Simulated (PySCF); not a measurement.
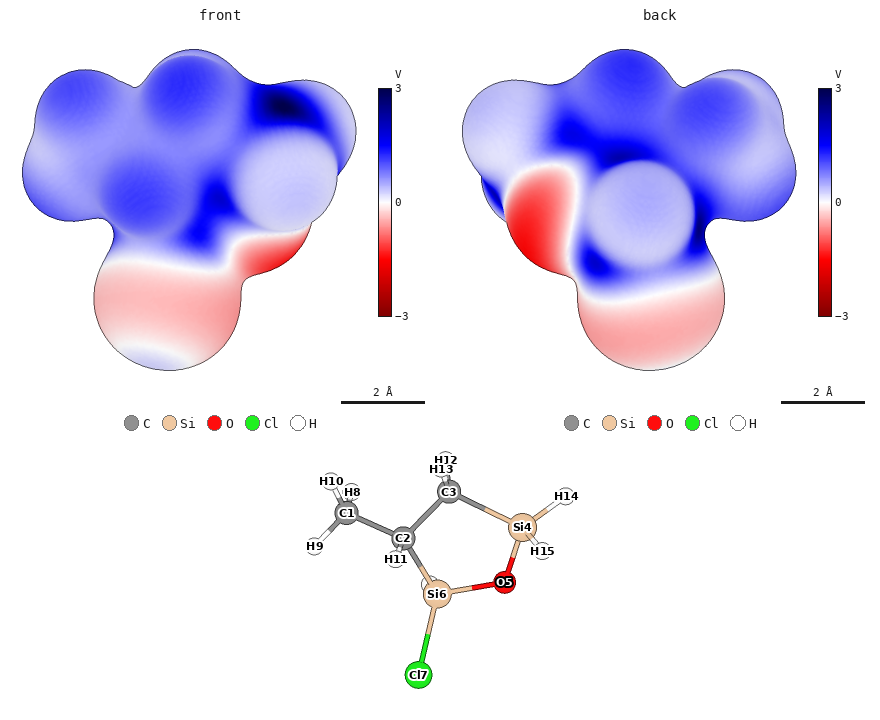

Figure 1: C$_{3}$H$_{9}$ClOSi$_{2}$. The electrostatic potential painted on the density surface at 0.004 e/bohr³, seen from the front and from behind; the colour scale runs from red (negative) to blue (positive). The bare structure is drawn below in the same view.

Geometry: GFN2-xTB.

Method: wB97X-D/def2-SVPD, SCF density, gas phase in PySCF.

Input

```
{"job": {"kind": "uv", "xc": "wB97X-D", "basis": "def2-SVPD", "nstates": 8, "ntriplets": 3}, "charge": 0, "multiplicity": 1}
C     -1.191308     1.406403    -0.893334
C     -0.392064     0.591438     0.119347
C      1.086006     0.455246    -0.294769
Si     1.803194    -1.067836     0.601451
O      0.396347    -1.901189     0.804619
Si    -1.023144    -1.184776     0.445401
Cl    -2.224765    -1.328367     2.036367
H     -1.207953     0.909661    -1.861442
H     -2.218890     1.530468    -0.557598
H     -0.750973     2.394190    -1.024447
H     -0.419382     1.134716     1.072619
H      1.129172     0.287812    -1.374265
H      1.625647     1.383687    -0.106399
H      2.642740    -1.930799    -0.216748
H      2.321761    -0.783833     1.935122
H     -1.583988    -1.887878    -0.697336
```

Run with:

```sh
OMP_NUM_THREADS=1 python probes_run.py task.json out
```

> Where is the surface potential most negative and most positive?

The most negative region (about −1.4 V, or −32 kcal/mol for a unit charge) lies over O5, the most positive (about +2.7 V, or +62 kcal/mol for a unit charge) over Si4. Cl7 shows a σ-hole: about +0.2 V at the tip opposite its bond, against about −0.4 V, or −9 kcal/mol for a unit charge on its flanks. O5 is a likely acceptor of a hydrogen bond.

> How polar is the molecule by this calculation?

Its dipole moment is 2.55 D.

The TDDFT wB97X-D/def2-SVPD run behind this (16 atoms in its input) took 1.8 min of wall time on one thread of Arm Neoverse N1, with a peak memory of 1 GiB. The host was shared with other jobs, which can slow a run.
